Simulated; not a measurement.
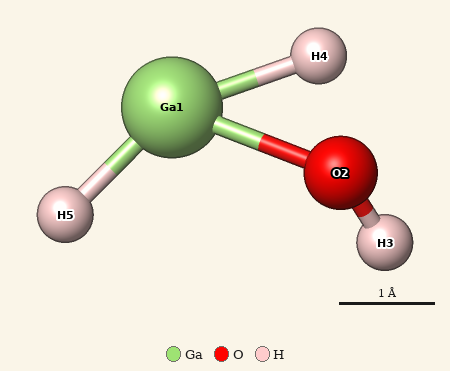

**Figure 1.** The starting structure (ball-and-stick view, seen on its broad side; atoms are numbered from 1 in the order of the input). Sticks mark near contacts. Bond lengths as drawn: Ga–H 1.59 to 1.64 Å, Ga–O 1.99 Å and H–O 0.97 Å.

Molecular dynamics, with input and output: GaH3O (part 1 of 3)

System: GaH3O.
Method: RKS r2SCAN-D4/def2-SVP.

It belongs to a series of runs on one base structure; here: dynamics from the highest image of the converged band. Figures and captions count atoms from 1; the log counts them from 0 in places.

**Output**
```
Engine: dft, aarch64-unknown-linux-gnu
Functional definition: r2SCAN
  parameter k0 = 0.174
  parameter k1 = 0.065
  parameter a1 = 4.9479
  exchange = r2scan_x(k0 = k0, k1 = k1, a1 = a1)
  correlation = r2scan_c
672 factors; their error is unknown
mean field evaluation 1: about -54455.0430 eV, gradient 6.1e1 eV
mean field evaluation 2: about -54336.9279 eV, gradient 2.0e2 eV
mean field evaluation 4: about -54461.1265 eV, gradient 2.0e1 eV
mean field evaluation 8: about -54462.0631 eV, gradient 6.8e-2 eV
mean field evaluation 16: about -54462.0353 eV, gradient 3.5e-5 eV
mean field -54462.03528047 eV, -2001.4428808639 hartree, gradient 3.5e-5 eV, S^2 0.000000; 0 other end points of the search recorded, 0 dependent functions left out
the calculation of the forces begins
reference -54462.03529043 eV, -2001.4428812299 hartree; 21, 21 occupied and 40, 40 virtual orbitals, 672 factors
md step     0: t =     0.00 fs  T =   300.0 K  F+E_penalty+E_count = -54462.04665090 eV  E_kin = 0.116334 eV  conserved = -54461.93031690 eV  (26 SCF iters)
these checks for a lower state are left out or cut short: starts, cluster_reference, orbital_swaps, neighbouring_geometries, increment
672 factors; their error is unknown
mean field -54462.03059637 eV, -2001.4427087263 hartree, gradient 2.2e-5 eV, S^2 0.000000; 0 other end points of the search recorded, 0 dependent functions left out
the calculation of the forces begins
reference -54462.03060632 eV, -2001.4427090921 hartree; 21, 21 occupied and 40, 40 virtual orbitals, 672 factors
md step     1: t =     0.50 fs  T =   288.2 K  F+E_penalty+E_count = -54462.04196499 eV  E_kin = 0.111775 eV  conserved = -54461.93018984 eV  (28 SCF iters)
[... from here on the SCF iterations and repeated set-up lines of each step are left out, up to the last step ...]
md step     2: t =     1.00 fs  T =   257.4 K  F+E_penalty+E_count = -54462.02974150 eV  E_kin = 0.099806 eV  conserved = -54461.92993503 eV  (28 SCF iters)
md step     3: t =     1.50 fs  T =   217.3 K  F+E_penalty+E_count = -54462.01390381 eV  E_kin = 0.084248 eV  conserved = -54461.92965534 eV  (29 SCF iters)
md step     4: t =     2.00 fs  T =   178.9 K  F+E_penalty+E_count = -54461.99881711 eV  E_kin = 0.069378 eV  conserved = -54461.92943893 eV  (28 SCF iters)
md step     5: t =     2.50 fs  T =   151.0 K  F+E_penalty+E_count = -54461.98790430 eV  E_kin = 0.058569 eV  conserved = -54461.92933553 eV  (28 SCF iters)
md step     6: t =     3.00 fs  T =   137.8 K  F+E_penalty+E_count = -54461.98280797 eV  E_kin = 0.053446 eV  conserved = -54461.92936208 eV  (28 SCF iters)
md step     7: t =     3.50 fs  T =   138.2 K  F+E_penalty+E_count = -54461.98310490 eV  E_kin = 0.053602 eV  conserved = -54461.92950294 eV  (28 SCF iters)
md step     8: t =     4.00 fs  T =   146.7 K  F+E_penalty+E_count = -54461.98658104 eV  E_kin = 0.056875 eV  conserved = -54461.92970608 eV  (29 SCF iters)
md step     9: t =     4.50 fs  T =   155.3 K  F+E_penalty+E_count = -54461.99009790 eV  E_kin = 0.060214 eV  conserved = -54461.92988424 eV  (28 SCF iters)
md step    10: t =     5.00 fs  T =   157.4 K  F+E_penalty+E_count = -54461.99098427 eV  E_kin = 0.061047 eV  conserved = -54461.92993736 eV  (29 SCF iters)
md step    11: t =     5.50 fs  T =   151.5 K  F+E_penalty+E_count = -54461.98855815 eV  E_kin = 0.058751 eV  conserved = -54461.92980764 eV  (29 SCF iters)
md step    12: t =     6.00 fs  T =   142.8 K  F+E_penalty+E_count = -54461.98492813 eV  E_kin = 0.055384 eV  conserved = -54461.92954450 eV  (28 SCF iters)
md step    13: t =     6.50 fs  T =   141.4 K  F+E_penalty+E_count = -54461.98414833 eV  E_kin = 0.054835 eV  conserved = -54461.92931376 eV  (28 SCF iters)
md step    14: t =     7.00 fs  T =   155.8 K  F+E_penalty+E_count = -54461.98969413 eV  E_kin = 0.060399 eV  conserved = -54461.92929497 eV  (28 SCF iters)
md step    15: t =     7.50 fs  T =   186.4 K  F+E_penalty+E_count = -54462.00180534 eV  E_kin = 0.072271 eV  conserved = -54461.92953393 eV  (28 SCF iters)
md step    16: t =     8.00 fs  T =   224.2 K  F+E_penalty+E_count = -54462.01683025 eV  E_kin = 0.086936 eV  conserved = -54461.92989398 eV  (29 SCF iters)
md step    17: t =     8.50 fs  T =   255.4 K  F+E_penalty+E_count = -54462.02921231 eV  E_kin = 0.099037 eV  conserved = -54461.93017508 eV  (28 SCF iters)
md step    18: t =     9.00 fs  T =   268.9 K  F+E_penalty+E_count = -54462.03451017 eV  E_kin = 0.104260 eV  conserved = -54461.93025058 eV  (28 SCF iters)
md step    19: t =     9.50 fs  T =   261.1 K  F+E_penalty+E_count = -54462.03137226 eV  E_kin = 0.101249 eV  conserved = -54461.93012341 eV  (29 SCF iters)
md step    20: t =    10.00 fs  T =   236.6 K  F+E_penalty+E_count = -54462.02162258 eV  E_kin = 0.091747 eV  conserved = -54461.92987558 eV  (29 SCF iters)
md step    21: t =    10.50 fs  T =   204.9 K  F+E_penalty+E_count = -54462.00905197 eV  E_kin = 0.079445 eV  conserved = -54461.92960658 eV  (29 SCF iters)
md step    22: t =    11.00 fs  T =   176.6 K  F+E_penalty+E_count = -54461.99786696 eV  E_kin = 0.068473 eV  conserved = -54461.92939387 eV  (29 SCF iters)
md step    23: t =    11.50 fs  T =   160.3 K  F+E_penalty+E_count = -54461.99143543 eV  E_kin = 0.062154 eV  conserved = -54461.92928149 eV  (29 SCF iters)
md step    24: t =    12.00 fs  T =   160.6 K  F+E_penalty+E_count = -54461.99154772 eV  E_kin = 0.062265 eV  conserved = -54461.92928268 eV  (30 SCF iters)
md step    25: t =    12.50 fs  T =   177.5 K  F+E_penalty+E_count = -54461.99820147 eV  E_kin = 0.068822 eV  conserved = -54461.92937917 eV  (29 SCF iters)
md step    26: t =    13.00 fs  T =   207.3 K  F+E_penalty+E_count = -54462.00991468 eV  E_kin = 0.080396 eV  conserved = -54461.92951910 eV  (30 SCF iters)
md step    27: t =    13.50 fs  T =   244.9 K  F+E_penalty+E_count = -54462.02459130 eV  E_kin = 0.094974 eV  conserved = -54461.92961688 eV  (29 SCF iters)
md step    28: t =    14.00 fs  T =   287.0 K  F+E_penalty+E_count = -54462.04088074 eV  E_kin = 0.111304 eV  conserved = -54461.92957661 eV  (30 SCF iters)
md step    29: t =    14.50 fs  T =   336.0 K  F+E_penalty+E_count = -54462.05963989 eV  E_kin = 0.130295 eV  conserved = -54461.92934457 eV  (30 SCF iters)
md step    30: t =    15.00 fs  T =   401.5 K  F+E_penalty+E_count = -54462.08467258 eV  E_kin = 0.155699 eV  conserved = -54461.92897393 eV  (29 SCF iters)
md step    31: t =    15.50 fs  T =   498.2 K  F+E_penalty+E_count = -54462.12183284 eV  E_kin = 0.193197 eV  conserved = -54461.92863591 eV  (28 SCF iters)
md step    32: t =    16.00 fs  T =   639.2 K  F+E_penalty+E_count = -54462.17641905 eV  E_kin = 0.247884 eV  conserved = -54461.92853479 eV  (28 SCF iters)
md step    33: t =    16.50 fs  T =   828.9 K  F+E_penalty+E_count = -54462.25019365 eV  E_kin = 0.321412 eV  conserved = -54461.92878127 eV  (29 SCF iters)
md step    34: t =    17.00 fs  T =  1058.4 K  F+E_penalty+E_count = -54462.33981620 eV  E_kin = 0.410431 eV  conserved = -54461.92938564 eV  (28 SCF iters)
md step    35: t =    17.50 fs  T =  1306.1 K  F+E_penalty+E_count = -54462.43686028 eV  E_kin = 0.506472 eV  conserved = -54461.93038869 eV  (29 SCF iters, 3 dispersion substeps)
md step    36: t =    18.00 fs  T =  1536.2 K  F+E_penalty+E_count = -54462.52765696 eV  E_kin = 0.595705 eV  conserved = -54461.93195184 eV  (29 SCF iters, 3 dispersion substeps)
md step    37: t =    18.50 fs  T =  1696.4 K  F+E_penalty+E_count = -54462.59192506 eV  E_kin = 0.657820 eV  conserved = -54461.93410508 eV  (29 SCF iters, 3 dispersion substeps)
md step    38: t =    19.00 fs  T =  1722.8 K  F+E_penalty+E_count = -54462.60406673 eV  E_kin = 0.668084 eV  conserved = -54461.93598302 eV  (26 SCF iters, 3 dispersion substeps)
md step    39: t =    19.50 fs  T =  1579.1 K  F+E_penalty+E_count = -54462.54754588 eV  E_kin = 0.612342 eV  conserved = -54461.93520419 eV  (29 SCF iters, 3 dispersion substeps)
md step    40: t =    20.00 fs  T =  1335.3 K  F+E_penalty+E_count = -54462.44769510 eV  E_kin = 0.517786 eV  conserved = -54461.92990957 eV  (26 SCF iters, 3 dispersion substeps)
md step    41: t =    20.50 fs  T =  1201.5 K  F+E_penalty+E_count = -54462.38994453 eV  E_kin = 0.465936 eV  conserved = -54461.92400816 eV  (25 SCF iters, 3 dispersion substeps)
md step    42: t =    21.00 fs  T =  1375.5 K  F+E_penalty+E_count = -54462.45865473 eV  E_kin = 0.533406 eV  conserved = -54461.92524834 eV  (26 SCF iters, 3 dispersion substeps)
md step    43: t =    21.50 fs  T =  1811.2 K  F+E_penalty+E_count = -54462.63513493 eV  E_kin = 0.702335 eV  conserved = -54461.93279976 eV  (25 SCF iters, 3 dispersion substeps)
md step    44: t =    22.00 fs  T =  2247.0 K  F+E_penalty+E_count = -54462.80975816 eV  E_kin = 0.871348 eV  conserved = -54461.93841048 eV  (25 SCF iters, 3 dispersion substeps)
md step    45: t =    22.50 fs  T =  2461.6 K  F+E_penalty+E_count = -54462.89327248 eV  E_kin = 0.954544 eV  conserved = -54461.93872880 eV  (25 SCF iters, 3 dispersion substeps)
md step    46: t =    23.00 fs  T =  2411.1 K  F+E_penalty+E_count = -54462.87092304 eV  E_kin = 0.934970 eV  conserved = -54461.93595309 eV  (26 SCF iters, 3 dispersion substeps)
md step    47: t =    23.50 fs  T =  2178.7 K  F+E_penalty+E_count = -54462.77751938 eV  E_kin = 0.844839 eV  conserved = -54461.93267995 eV  (25 SCF iters, 3 dispersion substeps)
md step    48: t =    24.00 fs  T =  1881.6 K  F+E_penalty+E_count = -54462.65977264 eV  E_kin = 0.729650 eV  conserved = -54461.93012270 eV  (25 SCF iters, 3 dispersion substeps)
md step    49: t =    24.50 fs  T =  1618.5 K  F+E_penalty+E_count = -54462.55617705 eV  E_kin = 0.627623 eV  conserved = -54461.92855386 eV  (26 SCF iters, 3 dispersion substeps)
md step    50: t =    25.00 fs  T =  1452.9 K  F+E_penalty+E_count = -54462.49122716 eV  E_kin = 0.563393 eV  conserved = -54461.92783456 eV  (28 SCF iters, 3 dispersion substeps)
md step    51: t =    25.50 fs  T =  1415.6 K  F+E_penalty+E_count = -54462.47661096 eV  E_kin = 0.548931 eV  conserved = -54461.92767972 eV  (26 SCF iters, 3 dispersion substeps)
md step    52: t =    26.00 fs  T =  1514.4 K  F+E_penalty+E_count = -54462.51509392 eV  E_kin = 0.587243 eV  conserved = -54461.92785070 eV  (25 SCF iters, 3 dispersion substeps)
md step    53: t =    26.50 fs  T =  1742.4 K  F+E_penalty+E_count = -54462.60399416 eV  E_kin = 0.675685 eV  conserved = -54461.92830939 eV  (25 SCF iters, 3 dispersion substeps)
md step    54: t =    27.00 fs  T =  2080.0 K  F+E_penalty+E_count = -54462.73584733 eV  E_kin = 0.806579 eV  conserved = -54461.92926826 eV  (25 SCF iters, 3 dispersion substeps)
md step    55: t =    27.50 fs  T =  2486.9 K  F+E_penalty+E_count = -54462.89547726 eV  E_kin = 0.964360 eV  conserved = -54461.93111684 eV  (25 SCF iters, 3 dispersion substeps)
md step    56: t =    28.00 fs  T =  2889.8 K  F+E_penalty+E_count = -54463.05477085 eV  E_kin = 1.120602 eV  conserved = -54461.93416855 eV  (25 SCF iters, 3 dispersion substeps)
md step    57: t =    28.50 fs  T =  3176.0 K  F+E_penalty+E_count = -54463.16955201 eV  E_kin = 1.231580 eV  conserved = -54461.93797197 eV  (24 SCF iters, 3 dispersion substeps)
md step    58: t =    29.00 fs  T =  3221.5 K  F+E_penalty+E_count = -54463.18931963 eV  E_kin = 1.249252 eV  conserved = -54461.94006771 eV  (24 SCF iters, 3 dispersion substeps)
md step    59: t =    29.50 fs  T =  2990.8 K  F+E_penalty+E_count = -54463.09585995 eV  E_kin = 1.159757 eV  conserved = -54461.93610274 eV  (27 SCF iters, 3 dispersion substeps)
md step    60: t =    30.00 fs  T =  2667.5 K  F+E_penalty+E_count = -54462.96053229 eV  E_kin = 1.034392 eV  conserved = -54461.92614053 eV  (24 SCF iters, 3 dispersion substeps)
md step    61: t =    30.50 fs  T =  2598.1 K  F+E_penalty+E_count = -54462.92885715 eV  E_kin = 1.007477 eV  conserved = -54461.92138016 eV  (27 SCF iters, 3 dispersion substeps)
md step    62: t =    31.00 fs  T =  2930.2 K  F+E_penalty+E_count = -54463.06543638 eV  E_kin = 1.136285 eV  conserved = -54461.92915089 eV  (28 SCF iters, 3 dispersion substeps)
md step    63: t =    31.50 fs  T =  3411.2 K  F+E_penalty+E_count = -54463.26170995 eV  E_kin = 1.322801 eV  conserved = -54461.93890846 eV  (28 SCF iters, 3 dispersion substeps)
md step    64: t =    32.00 fs  T =  3688.9 K  F+E_penalty+E_count = -54463.37166370 eV  E_kin = 1.430473 eV  conserved = -54461.94119059 eV  (28 SCF iters, 3 dispersion substeps)
md step    65: t =    32.50 fs  T =  3637.2 K  F+E_penalty+E_count = -54463.34819131 eV  E_kin = 1.410432 eV  conserved = -54461.93775955 eV  (28 SCF iters, 3 dispersion substeps)
md step    66: t =    33.00 fs  T =  3348.3 K  F+E_penalty+E_count = -54463.23162302 eV  E_kin = 1.298410 eV  conserved = -54461.93321276 eV  (28 SCF iters, 3 dispersion substeps)
md step    67: t =    33.50 fs  T =  2980.9 K  F+E_penalty+E_count = -54463.08587624 eV  E_kin = 1.155933 eV  conserved = -54461.92994360 eV  (28 SCF iters, 3 dispersion substeps)
md step    68: t =    34.00 fs  T =  2660.4 K  F+E_penalty+E_count = -54462.95998137 eV  E_kin = 1.031643 eV  conserved = -54461.92833876 eV  (27 SCF iters, 3 dispersion substeps)
md step    69: t =    34.50 fs  T =  2453.8 K  F+E_penalty+E_count = -54462.87940216 eV  E_kin = 0.951524 eV  conserved = -54461.92787806 eV  (27 SCF iters, 3 dispersion substeps)
md step    70: t =    35.00 fs  T =  2383.6 K  F+E_penalty+E_count = -54462.85223158 eV  E_kin = 0.924296 eV  conserved = -54461.92793543 eV  (28 SCF iters, 3 dispersion substeps)
md step    71: t =    35.50 fs  T =  2449.2 K  F+E_penalty+E_count = -54462.87796961 eV  E_kin = 0.949753 eV  conserved = -54461.92821642 eV  (27 SCF iters, 3 dispersion substeps)
md step    72: t =    36.00 fs  T =  2638.4 K  F+E_penalty+E_count = -54462.95194495 eV  E_kin = 1.023103 eV  conserved = -54461.92884234 eV  (27 SCF iters, 3 dispersion substeps)
md step    73: t =    36.50 fs  T =  2923.2 K  F+E_penalty+E_count = -54463.06376411 eV  E_kin = 1.133545 eV  conserved = -54461.93021868 eV  (27 SCF iters, 3 dispersion substeps)
md step    74: t =    37.00 fs  T =  3246.5 K  F+E_penalty+E_count = -54463.19171740 eV  E_kin = 1.258933 eV  conserved = -54461.93278468 eV  (27 SCF iters, 3 dispersion substeps)
md step    75: t =    37.50 fs  T =  3509.5 K  F+E_penalty+E_count = -54463.29738857 eV  E_kin = 1.360916 eV  conserved = -54461.93647261 eV  (24 SCF iters, 3 dispersion substeps)
md step    76: t =    38.00 fs  T =  3583.5 K  F+E_penalty+E_count = -54463.32921627 eV  E_kin = 1.389602 eV  conserved = -54461.93961418 eV  (24 SCF iters, 3 dispersion substeps)
md step    77: t =    38.50 fs  T =  3383.2 K  F+E_penalty+E_count = -54463.25022234 eV  E_kin = 1.311945 eV  conserved = -54461.93827764 eV  (27 SCF iters, 3 dispersion substeps)
md step    78: t =    39.00 fs  T =  2999.2 K  F+E_penalty+E_count = -54463.09321336 eV  E_kin = 1.163024 eV  conserved = -54461.93018948 eV  (26 SCF iters, 3 dispersion substeps)
md step    79: t =    39.50 fs  T =  2728.7 K  F+E_penalty+E_count = -54462.98102757 eV  E_kin = 1.058131 eV  conserved = -54461.92289647 eV  (27 SCF iters, 3 dispersion substeps)
md step    80: t =    40.00 fs  T =  2807.4 K  F+E_penalty+E_count = -54463.01537134 eV  E_kin = 1.088659 eV  conserved = -54461.92671229 eV  (26 SCF iters, 3 dispersion substeps)
md step    81: t =    40.50 fs  T =  3115.0 K  F+E_penalty+E_count = -54463.14397490 eV  E_kin = 1.207925 eV  conserved = -54461.93605002 eV  (26 SCF iters, 3 dispersion substeps)
md step    82: t =    41.00 fs  T =  3331.1 K  F+E_penalty+E_count = -54463.23151086 eV  E_kin = 1.291730 eV  conserved = -54461.93978040 eV  (26 SCF iters, 3 dispersion substeps)
md step    83: t =    41.50 fs  T =  3286.1 K  F+E_penalty+E_count = -54463.21159384 eV  E_kin = 1.274275 eV  conserved = -54461.93731874 eV  (26 SCF iters, 3 dispersion substeps)
md step    84: t =    42.00 fs  T =  3029.3 K  F+E_penalty+E_count = -54463.10807743 eV  E_kin = 1.174693 eV  conserved = -54461.93338491 eV  (27 SCF iters, 3 dispersion substeps)
md step    85: t =    42.50 fs  T =  2688.8 K  F+E_penalty+E_count = -54462.97342996 eV  E_kin = 1.042658 eV  conserved = -54461.93077207 eV  (27 SCF iters, 3 dispersion substeps)
md step    86: t =    43.00 fs  T =  2362.6 K  F+E_penalty+E_count = -54462.84576933 eV  E_kin = 0.916154 eV  conserved = -54461.92961528 eV  (27 SCF iters, 3 dispersion substeps)
md step    87: t =    43.50 fs  T =  2099.9 K  F+E_penalty+E_count = -54462.74338273 eV  E_kin = 0.814296 eV  conserved = -54461.92908650 eV  (27 SCF iters, 3 dispersion substeps)
md step    88: t =    44.00 fs  T =  1925.0 K  F+E_penalty+E_count = -54462.67512196 eV  E_kin = 0.746495 eV  conserved = -54461.92862707 eV  (27 SCF iters, 3 dispersion substeps)
md step    89: t =    44.50 fs  T =  1857.1 K  F+E_penalty+E_count = -54462.64833505 eV  E_kin = 0.720133 eV  conserved = -54461.92820224 eV  (27 SCF iters, 3 dispersion substeps)
md step    90: t =    45.00 fs  T =  1911.9 K  F+E_penalty+E_count = -54462.66950001 eV  E_kin = 0.741408 eV  conserved = -54461.92809175 eV  (27 SCF iters, 3 dispersion substeps)
md step    91: t =    45.50 fs  T =  2092.3 K  F+E_penalty+E_count = -54462.74004474 eV  E_kin = 0.811341 eV  conserved = -54461.92870406 eV  (26 SCF iters, 3 dispersion substeps)
md step    92: t =    46.00 fs  T =  2371.9 K  F+E_penalty+E_count = -54462.85025063 eV  E_kin = 0.919771 eV  conserved = -54461.93047955 eV  (27 SCF iters, 3 dispersion substeps)
md step    93: t =    46.50 fs  T =  2680.6 K  F+E_penalty+E_count = -54462.97318209 eV  E_kin = 1.039493 eV  conserved = -54461.93368865 eV  (27 SCF iters, 3 dispersion substeps)
md step    94: t =    47.00 fs  T =  2900.2 K  F+E_penalty+E_count = -54463.06239954 eV  E_kin = 1.124631 eV  conserved = -54461.93776837 eV  (26 SCF iters, 3 dispersion substeps)
md step    95: t =    47.50 fs  T =  2897.7 K  F+E_penalty+E_count = -54463.06378480 eV  E_kin = 1.123675 eV  conserved = -54461.94011008 eV  (27 SCF iters, 3 dispersion substeps)
md step    96: t =    48.00 fs  T =  2631.6 K  F+E_penalty+E_count = -54462.95681289 eV  E_kin = 1.020484 eV  conserved = -54461.93632845 eV  (27 SCF iters, 3 dispersion substeps)
md step    97: t =    48.50 fs  T =  2284.0 K  F+E_penalty+E_count = -54462.81240367 eV  E_kin = 0.885701 eV  conserved = -54461.92670255 eV  (27 SCF iters, 3 dispersion substeps)
md step    98: t =    49.00 fs  T =  2196.4 K  F+E_penalty+E_count = -54462.77400835 eV  E_kin = 0.851715 eV  conserved = -54461.92229368 eV  (27 SCF iters, 3 dispersion substeps)
md step    99: t =    49.50 fs  T =  2509.3 K  F+E_penalty+E_count = -54462.90268658 eV  E_kin = 0.973048 eV  conserved = -54461.92963825 eV  (27 SCF iters, 3 dispersion substeps)
md step   100: t =    50.00 fs  T =  2978.7 K  F+E_penalty+E_count = -54463.09340178 eV  E_kin = 1.155098 eV  conserved = -54461.93830420 eV  (26 SCF iters, 3 dispersion substeps)
md step   101: t =    50.50 fs  T =  3277.8 K  F+E_penalty+E_count = -54463.21097545 eV  E_kin = 1.271080 eV  conserved = -54461.93989562 eV  (27 SCF iters, 3 dispersion substeps)
md step   102: t =    51.00 fs  T =  3294.8 K  F+E_penalty+E_count = -54463.21446202 eV  E_kin = 1.277664 eV  conserved = -54461.93679806 eV  (27 SCF iters, 3 dispersion substeps)
md step   103: t =    51.50 fs  T =  3104.8 K  F+E_penalty+E_count = -54463.13730838 eV  E_kin = 1.203968 eV  conserved = -54461.93334022 eV  (27 SCF iters, 3 dispersion substeps)
md step   104: t =    52.00 fs  T =  2825.9 K  F+E_penalty+E_count = -54463.02692299 eV  E_kin = 1.095845 eV  conserved = -54461.93107825 eV  (27 SCF iters, 3 dispersion substeps)
md step   105: t =    52.50 fs  T =  2547.5 K  F+E_penalty+E_count = -54462.91762745 eV  E_kin = 0.987869 eV  conserved = -54461.92975814 eV  (27 SCF iters, 3 dispersion substeps)
md step   106: t =    53.00 fs  T =  2326.1 K  F+E_penalty+E_count = -54462.83088822 eV  E_kin = 0.901996 eV  conserved = -54461.92889185 eV  (27 SCF iters, 3 dispersion substeps)
md step   107: t =    53.50 fs  T =  2199.1 K  F+E_penalty+E_count = -54462.78110004 eV  E_kin = 0.852774 eV  conserved = -54461.92832615 eV  (27 SCF iters, 3 dispersion substeps)
md step   108: t =    54.00 fs  T =  2190.3 K  F+E_penalty+E_count = -54462.77753553 eV  E_kin = 0.849345 eV  conserved = -54461.92819078 eV  (28 SCF iters, 3 dispersion substeps)
md step   109: t =    54.50 fs  T =  2304.4 K  F+E_penalty+E_count = -54462.82235004 eV  E_kin = 0.893584 eV  conserved = -54461.92876637 eV  (28 SCF iters, 3 dispersion substeps)
```

The r2SCAN-D4/def2-SVP dynamics run behind this (5 atoms in its input) took 6.4 min on one thread of Arm Neoverse V2, with a peak memory of 0.11 GiB. Launch command: `dft run input.yaml --threads 1 --pin off --max-ram 2048MiB --backend cpu --events-out ev --progress --plain --runs-dir out`. The host was shared, and the program was a development build.
